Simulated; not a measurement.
# Gate voltage at the highest density: 2H-MoS2 monolayer

A layer charged from two gates alike needs a voltage that grows with the carrier density; the slope is e over the total capacitance.

**Method.** Plane waves with PAW datasets (the program's set soft_2), PBE-D3(BJ); isolated slab, charged sheets 4 Å from the outer atoms behind model barriers, atoms held, Fermi-Dirac smearing of 0.02585 eV. The voltage is that of the gates (their mean) against the layer's Fermi level, from the uncharged case, which has a gap of 1.78 eV.

```
  run  added electrons (10¹³ per cm²)  gate voltage (V)
run 1                            1.00              1.18
run 2                            2.00              1.49
run 3                            4.00              2.08
run 4                            7.00              2.92
run 5                           11.00                 ?
```

Q: Estimate the withheld value from the rows shown.

A least-squares line through the 4 rows shown has slope 0.2893 and intercept 0.9049; no row lies more than 0.02 V off it. The capacitance is 1.602/0.2893 = 5.54 µF/cm², against 4.43 µF/cm² for plates 4 Å apart in vacuum on both sides; it is the larger, as where the added charge has its centre outside the outer atoms (not examined here). The intercept is mostly the shift of the Fermi level from inside the gap to the band edge. At 11.00 it gives 0.2893 × 11.00 + 0.9049 = 4.09 V, beyond the rows fitted. Rounding and scatter of the rows alone allow about ±0.045 V there.

The run itself gives 4.00 V: a miss of −0.09 V, or 2.2 % of the value. The capacitance rises a little towards the highest density.

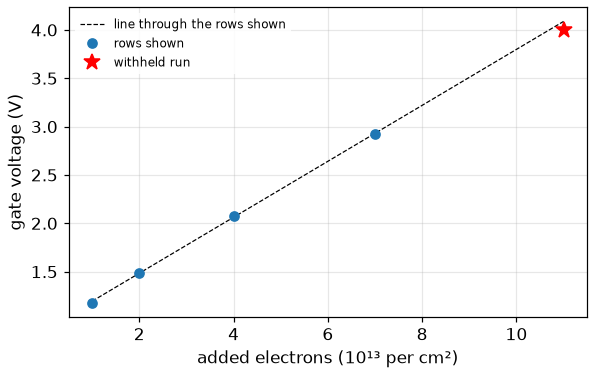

The fit and the withheld run.

**Limits.** The gates are model sheets, not atoms, and low densities sample few k-points.

Wall times in the study that this comes from, which may hold more runs than are used here (PBE-D3(BJ), MoS2, 3 atoms, cutoff 420 eV), all on 4 threads of Arm Neoverse V2, shared host:

| run | charge | k-mesh | wall time |
| --- | --- | --- | --- |
| cell relaxation | 0 | 12×12×1 | 17 s |
| SCF, bands and DOS | 0 | 54×54×1 | 59 s |
| SCF | -0.008614 | 54×54×1 | 69 s |
| SCF | -0.01723 | 54×54×1 | 68 s |
| SCF | -0.034458 | 54×54×1 | 63 s |
| SCF | -0.060304 | 54×54×1 | 65 s |
| SCF | -0.094762 | 54×54×1 | 63 s |
| SCF, bands and DOS | +0.01723 | 54×54×1 | 69 s |
| SCF, bands and DOS | +0.051688 | 54×54×1 | 62 s |
| relaxation of atoms | +0.051688 | 18×18×1 | 17 s |
| relaxation of atoms | +0.01723 | 18×18×1 | 18 s |

[Logs are printed without paths, hosts, clocks, repeated set-up lines and the standing remarks that a program may print on its own settings, such as how far it seeks lower states.]
